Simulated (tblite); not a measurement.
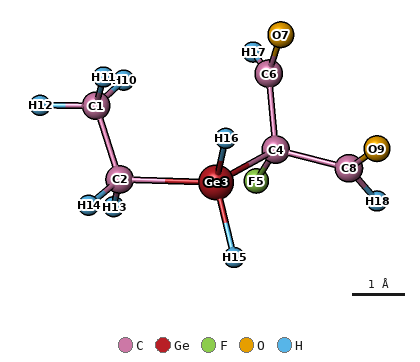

Fig. 1: The input geometry (ball-and-stick view, seen at a tilt; atoms are numbered from 1 in the order of the input). Sticks mark near contacts. Bond lengths as drawn: C–C 1.50 to 1.52 Å, C–F 1.37 Å, C–Ge 1.96 to 1.97 Å, C–H 1.09 to 1.12 Å, C–O 1.22 Å and Ge–H 1.54 to 1.56 Å.

**Geometry relaxation of C$_{5}$H$_{9}$FGeO$_{2}$**

C$_{5}$H$_{9}$FGeO$_{2}$, SMILES C[CH2][GeH2][C](F)(C=O)C=O, computed with GFN2-xTB geometry optimisation, gas phase (tblite 0.8.0).

## Input
```
{"job": {"xc": "GFN2-xTB", "basis": "xTB", "kind": "relax"}, "charge": 0, "multiplicity": 1}
C     -2.016100     0.999100     0.670300
C     -1.929600    -0.300100    -0.112100
Ge    -0.167800    -1.138300     0.154400
C      1.234500    -0.065800    -0.697200
F      0.820500     0.255800    -1.959600
C      1.469600     1.191400     0.083600
O      1.803100     1.158100     1.258600
C      2.504600    -0.877100    -0.780100
O      3.041000    -1.329800     0.219600
H     -1.305000     1.740900     0.276300
H     -1.823200     0.826300     1.747200
H     -3.052100     1.415200     0.566600
H     -2.088800    -0.112500    -1.174400
H     -2.702000    -1.007600     0.254000
H     -0.204700    -2.527500    -0.508000
H      0.111700    -1.296500     1.676900
H      1.354200     2.158000    -0.396800
H      2.941400    -1.083300    -1.755000
```

The first line tells a small driver script what to run in tblite; the rest is the geometry in Å.

Hardware: 1 CPU thread, shared host.

Command:
```bash
OMP_NUM_THREADS=1 python <driver script> task.json out
```

## What the program printed
```
step      E/eV     max force
  0    -816.77905    2.382
  1    -816.87602    2.877
  2    -816.99286    0.427
  3    -817.01266    0.319
  4    -817.02485    0.226
  5    -817.03242    0.272
  6    -817.04364    0.334
  7    -817.05111    0.373
  8    -817.05740    0.233
  9    -817.06228    0.231
 10    -817.06701    0.222
 11    -817.07078    0.151
 12    -817.07394    0.134
 13    -817.07628    0.129
 14    -817.07869    0.207
 15    -817.08183    0.267
 16    -817.08546    0.249
 17    -817.08842    0.145
 18    -817.09019    0.095
 19    -817.09135    0.100
 20    -817.09267    0.108
 21    -817.09449    0.122
 22    -817.09670    0.152
 23    -817.09882    0.146
 24    -817.10039    0.086
 25    -817.10130    0.064
 26    -817.10182    0.050
 27    -817.10216    0.045
 28    -817.10243    0.045
 29    -817.10268    0.043
 30    -817.10290    0.034
 31    -817.10290    0.034
 32    -817.10299    0.032
 33    -817.10317    0.046
 34    -817.10327    0.039
 35    -817.10345    0.048
 36    -817.10384    0.065
 37    -817.10404    0.045
 38    -817.10437    0.043
 39    -817.10474    0.067
 40    -817.10514    0.086
 41    -817.10540    0.070
 42    -817.10559    0.036
 43    -817.10577    0.046
 44    -817.10605    0.055
 45    -817.10626    0.057
 46    -817.10645    0.040
 47    -817.10659    0.030
 48    -817.10672    0.037
 49    -817.10684    0.030
 50    -817.10693    0.025
 51    -817.10701    0.032
 52    -817.10710    0.037
 53    -817.10719    0.030
 54    -817.10727    0.023
 55    -817.10734    0.022
 56    -817.10741    0.028
 57    -817.10748    0.024
 58    -817.10755    0.019
 59    -817.10761    0.019
 60    -817.10768    0.024
 61    -817.10776    0.030
 62    -817.10784    0.024
 63    -817.10791    0.020
 64    -817.10796    0.018
 65    -817.10801    0.021
 66    -817.10806    0.019
 67    -817.10809    0.011
 68    -817.10810    0.010
 69    -817.10811    0.009
 70    -817.10813    0.010
 71    -817.10815    0.015
 72    -817.10817    0.013
 73    -817.10819    0.012
 74    -817.10822    0.012
 75    -817.10825    0.014
 76    -817.10829    0.015
 77    -817.10832    0.015
 78    -817.10835    0.014
 79    -817.10838    0.014
 80    -817.10841    0.016
 81    -817.10845    0.018
 82    -817.10850    0.020
 83    -817.10855    0.018
 84    -817.10860    0.018
 85    -817.10867    0.022
 86    -817.10875    0.023
 87    -817.10880    0.017
 88    -817.10884    0.017
 89    -817.10887    0.017
 90    -817.10891    0.017
 91    -817.10897    0.024
 92    -817.10903    0.024
 93    -817.10908    0.016
 94    -817.10912    0.013
 95    -817.10914    0.012
 96    -817.10916    0.016
 97    -817.10919    0.018
 98    -817.10923    0.021
 99    -817.10929    0.019
100    -817.10936    0.021
101    -817.10944    0.029
102    -817.10954    0.030
103    -817.10965    0.031
104    -817.10973    0.024
105    -817.10980    0.022
106    -817.10986    0.027
107    -817.10993    0.023
108    -817.10999    0.019
109    -817.11003    0.014
110    -817.11007    0.021
111    -817.11010    0.015
112    -817.11013    0.014
113    -817.11014    0.012
114    -817.11016    0.011
115    -817.11018    0.010
116    -817.11020    0.011
117    -817.11022    0.008
118    -817.11023    0.009
119    -817.11024    0.009
120    -817.11026    0.010
121    -817.11028    0.009
122    -817.11029    0.008
123    -817.11030    0.008
124    -817.11031    0.008
125    -817.11032    0.009
126    -817.11033    0.007
127    -817.11034    0.005
128    -817.11034    0.006
129    -817.11035    0.006
130    -817.11036    0.007
131    -817.11036    0.006
132    -817.11037    0.005
133    -817.11037    0.005
134    -817.11038    0.006
135    -817.11038    0.008
136    -817.11039    0.008
137    -817.11040    0.007
138    -817.11041    0.005
139    -817.11041    0.004
```

## Trajectory as extended XYZ (Å, eV, eV/Å), 12 frames, from step=0 to step=139
```
18
Properties=species:S:1:pos:R:3:forces:R:3 step=0 energy=-816.77905
C    -2.0161    0.9991    0.6703   -0.8810   0.5100   0.1830
C    -1.9296   -0.3001   -0.1121   -0.1450  -0.1210   0.2170
Ge   -0.1678   -1.1383    0.1544   -0.6700  -1.3010   1.2710
C     1.2345   -0.0658   -0.6972    1.4040   0.6950  -0.3950
F     0.8205    0.2558   -1.9596   -0.3000   0.1280  -0.7190
C     1.4696    1.1914    0.0836    0.6760  -0.6050   2.2020
O     1.8031    1.1581    1.2586   -0.5270  -0.0930  -1.3920
C     2.5046   -0.8771   -0.7801    0.4960  -0.6180   2.1820
O     3.0410   -1.3298    0.2196   -0.8330   0.6070  -1.2570
H    -1.3050    1.7409    0.2763   -0.2460  -0.2330   0.2590
H    -1.8232    0.8263    1.7472   -0.0270   0.1700  -0.6000
H    -3.0521    1.4152    0.5666    0.8830  -0.1750   0.1660
H    -2.0888   -0.1125   -1.1744   -0.1650  -0.0670   0.0300
H    -2.7020   -1.0076    0.2540    0.3710   0.3510  -0.3230
H    -0.2047   -2.5275   -0.5080    0.2640   0.3010   0.0990
H     0.1117   -1.2965    1.6769    0.0910   0.0890  -0.7790
H     1.3542    2.1580   -0.3968   -0.1650   0.1170  -0.6490
H     2.9414   -1.0833   -1.7550   -0.2250   0.2430  -0.4960
18
Properties=species:S:1:pos:R:3:forces:R:3 step=12 energy=-817.07394
C    -2.0435    1.0252    0.6727   -0.0190  -0.0380  -0.0240
C    -1.9387   -0.2856   -0.0996    0.0700  -0.0670   0.0180
Ge   -0.1879   -1.1890    0.1981   -0.0280   0.0280  -0.0680
C     1.2572   -0.0601   -0.7012    0.0130   0.0310  -0.0100
F     0.8653    0.2833   -1.9841   -0.0770  -0.0260  -0.0340
C     1.4579    1.1578    0.1173    0.0960   0.0370   0.0170
O     1.7370    1.1454    1.2831   -0.1320  -0.0150   0.0180
C     2.4831   -0.8937   -0.7434    0.0550   0.0200   0.0160
O     3.0060   -1.3706    0.2232   -0.0760  -0.0770  -0.0020
H    -1.3277    1.7559    0.2982    0.0070  -0.0220   0.0050
H    -1.8397    0.8616    1.7305    0.0040   0.0170  -0.0110
H    -3.0405    1.4504    0.5800   -0.0180  -0.0030  -0.0250
H    -2.0855   -0.1236   -1.1709    0.0250   0.0260   0.0760
H    -2.7133   -0.9839    0.2262   -0.0090   0.0750   0.0030
H    -0.0877   -2.5263   -0.4961    0.0020  -0.0210  -0.0040
H     0.2303   -1.3053    1.6247    0.0710   0.0080   0.0470
H     1.3463    2.0887   -0.4665   -0.0190   0.0630   0.0120
H     2.8727   -1.0240   -1.7680    0.0370  -0.0350  -0.0350
18
Properties=species:S:1:pos:R:3:forces:R:3 step=25 energy=-817.10130
C    -2.0337    1.0302    0.6766   -0.0070   0.0100  -0.0100
C    -1.9020   -0.2915   -0.0717   -0.0310   0.0210   0.0120
Ge   -0.1541   -1.1875    0.2179    0.0380  -0.0350   0.0280
C     1.2538   -0.0431   -0.7283    0.0220   0.0080  -0.0100
F     0.8671    0.3015   -2.0131    0.0210   0.0150   0.0220
C     1.4165    1.1679    0.1113    0.0140  -0.0060  -0.0090
O     1.5594    1.1357    1.3026   -0.0110  -0.0020  -0.0330
C     2.4583   -0.9086   -0.7605   -0.0190  -0.0070  -0.0050
O     2.8886   -1.4803    0.2026   -0.0090   0.0080  -0.0250
H    -1.3150    1.7594    0.3048    0.0020  -0.0130   0.0010
H    -1.8573    0.9003    1.7438    0.0100  -0.0400  -0.0310
H    -3.0323    1.4415    0.5454   -0.0140   0.0170  -0.0150
H    -2.0305   -0.1331   -1.1448    0.0240   0.0260   0.0010
H    -2.6916   -0.9774    0.2351   -0.0150  -0.0130   0.0610
H    -0.0633   -2.5195   -0.4909   -0.0110  -0.0150   0.0130
H     0.3479   -1.2926    1.6229   -0.0230   0.0070  -0.0410
H     1.3759    2.1129   -0.4615    0.0100  -0.0220   0.0000
H     2.9034   -1.0093   -1.7679   -0.0030   0.0410   0.0410
18
Properties=species:S:1:pos:R:3:forces:R:3 step=37 energy=-817.10404
C    -2.0314    1.0304    0.6757   -0.0200   0.0090  -0.0110
C    -1.9040   -0.2934   -0.0674   -0.0170  -0.0160   0.0070
Ge   -0.1535   -1.1923    0.2170   -0.0120   0.0170  -0.0180
C     1.2519   -0.0428   -0.7325   -0.0100  -0.0110  -0.0040
F     0.8757    0.3096   -2.0172   -0.0040   0.0110  -0.0060
C     1.4151    1.1667    0.1086    0.0170  -0.0140   0.0200
O     1.5432    1.1358    1.3015   -0.0070  -0.0090  -0.0210
C     2.4575   -0.9043   -0.7632    0.0000  -0.0280   0.0350
O     2.8718   -1.4958    0.1951   -0.0020   0.0010  -0.0090
H    -1.3088    1.7554    0.3046    0.0150  -0.0050   0.0140
H    -1.8617    0.8969    1.7433    0.0190  -0.0080  -0.0270
H    -3.0277    1.4460    0.5386   -0.0090   0.0150  -0.0070
H    -2.0372   -0.1402   -1.1409    0.0140   0.0180   0.0080
H    -2.6944   -0.9736    0.2513    0.0020  -0.0250   0.0310
H    -0.0690   -2.5302   -0.4803    0.0010  -0.0070  -0.0020
H     0.3499   -1.2897    1.6181   -0.0050   0.0030   0.0130
H     1.3919    2.1094   -0.4663    0.0030   0.0150  -0.0150
H     2.9219   -0.9815   -1.7618    0.0140   0.0330  -0.0080
18
Properties=species:S:1:pos:R:3:forces:R:3 step=50 energy=-817.10693
C    -2.0303    1.0293    0.6717    0.0000  -0.0030  -0.0050
C    -1.9209   -0.3021   -0.0611    0.0020   0.0020   0.0050
Ge   -0.1637   -1.1917    0.2109   -0.0070  -0.0080   0.0140
C     1.2444   -0.0505   -0.7381    0.0010   0.0040   0.0000
F     0.8787    0.3116   -2.0233   -0.0040   0.0020   0.0060
C     1.4237    1.1587    0.1034    0.0030  -0.0010  -0.0090
O     1.5444    1.1276    1.2964   -0.0070   0.0020  -0.0150
C     2.4642   -0.8950   -0.7647    0.0070   0.0210   0.0020
O     2.8522   -1.5210    0.1817   -0.0140  -0.0180  -0.0090
H    -1.2904    1.7368    0.2995   -0.0020  -0.0010   0.0110
H    -1.8637    0.8953    1.7395    0.0100   0.0110  -0.0110
H    -3.0172    1.4664    0.5305   -0.0010  -0.0110  -0.0080
H    -2.0745   -0.1565   -1.1325    0.0050  -0.0040   0.0060
H    -2.7007   -0.9830    0.2833   -0.0020   0.0080   0.0030
H    -0.0765   -2.5372   -0.4706    0.0050   0.0010  -0.0060
H     0.3240   -1.2780    1.6194    0.0020   0.0020  -0.0060
H     1.4236    2.0992   -0.4773   -0.0050   0.0050   0.0170
H     2.9739   -0.9038   -1.7444    0.0070  -0.0100   0.0050
18
Properties=species:S:1:pos:R:3:forces:R:3 step=63 energy=-817.10791
C    -2.0260    1.0313    0.6668   -0.0050   0.0060   0.0000
C    -1.9185   -0.3067   -0.0527   -0.0020  -0.0010  -0.0070
Ge   -0.1609   -1.1940    0.2137    0.0010  -0.0060  -0.0020
C     1.2415   -0.0482   -0.7419   -0.0060  -0.0040   0.0030
F     0.8770    0.3184   -2.0259    0.0060   0.0080   0.0000
C     1.4215    1.1586    0.1024   -0.0160   0.0040   0.0090
O     1.5367    1.1249    1.2959    0.0090  -0.0060   0.0070
C     2.4600   -0.8946   -0.7679    0.0050  -0.0020   0.0050
O     2.8157   -1.5567    0.1671    0.0030  -0.0040  -0.0090
H    -1.2881    1.7369    0.2882    0.0100   0.0000   0.0030
H    -1.8591    0.9073    1.7353    0.0140   0.0130   0.0040
H    -3.0133    1.4648    0.5213   -0.0140   0.0030  -0.0010
H    -2.0756   -0.1705   -1.1244   -0.0100  -0.0050  -0.0100
H    -2.6994   -0.9804    0.3025    0.0030  -0.0090  -0.0050
H    -0.0674   -2.5358   -0.4742   -0.0020   0.0030   0.0050
H     0.3268   -1.2768    1.6211    0.0090  -0.0030   0.0070
H     1.4209    2.1022   -0.4722   -0.0010   0.0050  -0.0100
H     2.9996   -0.8742   -1.7309   -0.0020  -0.0010   0.0020
18
Properties=species:S:1:pos:R:3:forces:R:3 step=75 energy=-817.10825
C    -2.0245    1.0335    0.6617    0.0000   0.0000  -0.0050
C    -1.9199   -0.3096   -0.0505   -0.0010   0.0080   0.0000
Ge   -0.1604   -1.1946    0.2152   -0.0020   0.0070   0.0040
C     1.2414   -0.0474   -0.7397    0.0010   0.0110   0.0030
F     0.8803    0.3262   -2.0229   -0.0010   0.0000   0.0040
C     1.4194    1.1582    0.1078   -0.0040   0.0000  -0.0030
O     1.5394    1.1235    1.3008    0.0040  -0.0060  -0.0010
C     2.4590   -0.8955   -0.7696   -0.0070   0.0060  -0.0050
O     2.8044   -1.5760    0.1558    0.0070  -0.0020   0.0050
H    -1.2883    1.7366    0.2740   -0.0010  -0.0070  -0.0030
H    -1.8489    0.9190    1.7302   -0.0040   0.0020  -0.0100
H    -3.0130    1.4660    0.5178    0.0010  -0.0050   0.0090
H    -2.0826   -0.1790   -1.1224    0.0030  -0.0040  -0.0010
H    -2.6982   -0.9844    0.3092    0.0050   0.0100   0.0080
H    -0.0688   -2.5361   -0.4704    0.0020  -0.0120  -0.0070
H     0.3332   -1.2779    1.6211   -0.0050   0.0020   0.0020
H     1.4116    2.1028   -0.4666    0.0000  -0.0090   0.0050
H     3.0071   -0.8589   -1.7271    0.0020  -0.0010  -0.0030
18
Properties=species:S:1:pos:R:3:forces:R:3 step=88 energy=-817.10884
C    -2.0181    1.0409    0.6406   -0.0030  -0.0030   0.0000
C    -1.9209   -0.3148   -0.0481    0.0010   0.0000  -0.0020
Ge   -0.1604   -1.1975    0.2171   -0.0070  -0.0040   0.0010
C     1.2413   -0.0457   -0.7325    0.0020   0.0010  -0.0010
F     0.8747    0.3446   -2.0090   -0.0070  -0.0050  -0.0030
C     1.4188    1.1494    0.1287    0.0030   0.0040   0.0060
O     1.5620    1.1015    1.3187   -0.0040  -0.0040   0.0030
C     2.4585   -0.8932   -0.7773    0.0000  -0.0050   0.0000
O     2.8040   -1.5896    0.1364   -0.0060   0.0100  -0.0060
H    -1.2977    1.7435    0.2236    0.0010  -0.0160  -0.0060
H    -1.8168    0.9457    1.7065    0.0020   0.0070   0.0000
H    -3.0135    1.4626    0.5150   -0.0020   0.0010  -0.0020
H    -2.0954   -0.2076   -1.1206   -0.0040   0.0090   0.0010
H    -2.6953   -0.9811    0.3352    0.0050   0.0030   0.0010
H    -0.0686   -2.5398   -0.4690    0.0070   0.0020   0.0050
H     0.3268   -1.2734    1.6258    0.0040  -0.0080  -0.0010
H     1.3847    2.1002   -0.4331    0.0070   0.0090   0.0010
H     3.0074   -0.8395   -1.7337   -0.0010  -0.0010   0.0020
18
Properties=species:S:1:pos:R:3:forces:R:3 step=101 energy=-817.10944
C    -2.0081    1.0474    0.6135   -0.0030   0.0010  -0.0020
C    -1.9263   -0.3262   -0.0408    0.0040   0.0000  -0.0010
Ge   -0.1630   -1.2058    0.2213    0.0240   0.0160  -0.0040
C     1.2324   -0.0393   -0.7247   -0.0090   0.0060   0.0120
F     0.8557    0.3701   -1.9925    0.0080  -0.0100   0.0100
C     1.4200    1.1426    0.1538    0.0150  -0.0020   0.0000
O     1.5749    1.0729    1.3413   -0.0120   0.0050   0.0080
C     2.4508   -0.8851   -0.7868   -0.0160   0.0180  -0.0090
O     2.7962   -1.5974    0.1143   -0.0040  -0.0020   0.0070
H    -1.3017    1.7364    0.1525    0.0090  -0.0020   0.0070
H    -1.7774    0.9865    1.6759    0.0120  -0.0060  -0.0020
H    -3.0068    1.4657    0.5046   -0.0080  -0.0060  -0.0120
H    -2.1166   -0.2417   -1.1125   -0.0030  -0.0040  -0.0050
H    -2.6957   -0.9818    0.3690   -0.0050   0.0040   0.0080
H    -0.0553   -2.5464   -0.4654   -0.0080   0.0030  -0.0010
H     0.3231   -1.2840    1.6308    0.0010  -0.0020  -0.0040
H     1.3870    2.1047   -0.3897    0.0000  -0.0180  -0.0020
H     3.0019   -0.8121   -1.7403   -0.0040  -0.0010  -0.0100
18
Properties=species:S:1:pos:R:3:forces:R:3 step=113 energy=-817.11014
C    -1.9940    1.0517    0.5817   -0.0020   0.0030   0.0020
C    -1.9288   -0.3403   -0.0338   -0.0020   0.0020   0.0020
Ge   -0.1628   -1.2122    0.2274    0.0000  -0.0020  -0.0040
C     1.2206   -0.0291   -0.7086    0.0110   0.0020  -0.0040
F     0.8361    0.4003   -1.9671   -0.0020  -0.0030  -0.0040
C     1.4228    1.1397    0.1841   -0.0020  -0.0010   0.0060
O     1.5695    1.0547    1.3715   -0.0040   0.0040   0.0010
C     2.4368   -0.8748   -0.7955    0.0080  -0.0010   0.0020
O     2.7934   -1.5967    0.0938   -0.0020   0.0020  -0.0050
H    -1.2979    1.7258    0.0840    0.0000  -0.0010   0.0030
H    -1.7356    1.0197    1.6391   -0.0020   0.0030   0.0000
H    -2.9955    1.4660    0.4846   -0.0010   0.0080  -0.0040
H    -2.1360   -0.2868   -1.1045   -0.0010  -0.0030   0.0030
H    -2.6948   -0.9788    0.4083    0.0050  -0.0030   0.0020
H    -0.0525   -2.5468   -0.4688    0.0020  -0.0060  -0.0040
H     0.3267   -1.2996    1.6346   -0.0020  -0.0010   0.0020
H     1.4089    2.1069   -0.3504   -0.0010  -0.0010   0.0030
H     2.9742   -0.7933   -1.7563   -0.0030  -0.0020  -0.0010
18
Properties=species:S:1:pos:R:3:forces:R:3 step=126 energy=-817.11033
C    -1.9917    1.0546    0.5756   -0.0020  -0.0010  -0.0010
C    -1.9292   -0.3425   -0.0292    0.0030   0.0000   0.0020
Ge   -0.1618   -1.2138    0.2260    0.0050  -0.0040   0.0020
C     1.2225   -0.0270   -0.7059   -0.0050  -0.0020  -0.0010
F     0.8366    0.4059   -1.9629    0.0000   0.0000  -0.0040
C     1.4209    1.1395    0.1907   -0.0020  -0.0010   0.0000
O     1.5584    1.0524    1.3790    0.0030  -0.0010   0.0020
C     2.4376   -0.8734   -0.7987    0.0000   0.0030   0.0000
O     2.7980   -1.5974    0.0873    0.0020  -0.0010   0.0040
H    -1.2925    1.7228    0.0743   -0.0010  -0.0020   0.0020
H    -1.7364    1.0308    1.6340    0.0000  -0.0010  -0.0040
H    -2.9917    1.4713    0.4724    0.0000   0.0030  -0.0020
H    -2.1443   -0.2983   -1.0987   -0.0030   0.0010   0.0030
H    -2.6900   -0.9792    0.4244   -0.0020   0.0020  -0.0010
H    -0.0503   -2.5474   -0.4732   -0.0020   0.0020  -0.0020
H     0.3247   -1.3075    1.6339    0.0040   0.0000   0.0000
H     1.4119    2.1078   -0.3417   -0.0010  -0.0010   0.0010
H     2.9686   -0.7922   -1.7631    0.0020   0.0000   0.0000
18
Properties=species:S:1:pos:R:3:forces:R:3 step=139 energy=-817.11041
C    -1.9901    1.0573    0.5693    0.0000   0.0000   0.0010
C    -1.9300   -0.3444   -0.0245   -0.0010   0.0010  -0.0010
Ge   -0.1614   -1.2157    0.2262    0.0000   0.0000  -0.0010
C     1.2213   -0.0266   -0.7049    0.0010   0.0010   0.0010
F     0.8350    0.4096   -1.9608    0.0000   0.0000   0.0020
C     1.4190    1.1366    0.1961   -0.0030   0.0010   0.0000
O     1.5589    1.0444    1.3838    0.0020   0.0010  -0.0020
C     2.4376   -0.8710   -0.7996   -0.0010  -0.0010  -0.0010
O     2.8005   -1.5948    0.0856    0.0000   0.0020  -0.0010
H    -1.2891    1.7201    0.0633    0.0010   0.0000   0.0010
H    -1.7356    1.0407    1.6278    0.0020   0.0020   0.0000
H    -2.9889    1.4761    0.4620   -0.0010  -0.0020  -0.0010
H    -2.1505   -0.3081   -1.0931    0.0000   0.0000  -0.0010
H    -2.6892   -0.9772    0.4372    0.0010   0.0000   0.0000
H    -0.0530   -2.5461   -0.4791   -0.0010  -0.0030  -0.0020
H     0.3321   -1.3138    1.6313   -0.0010  -0.0020   0.0010
H     1.4074    2.1072   -0.3318    0.0000   0.0010  -0.0010
H     2.9673   -0.7882   -1.7647    0.0020  -0.0010   0.0010
```

## Key numbers

| quantity | value |
| --- | --- |
| outcome | converged |
| total energy | −817.1104 eV |
| wall time | 1 s |
| peak memory | 0.2 GiB |

Hardware: one thread of Intel Xeon Platinum 8581C. The machine was shared with other jobs.
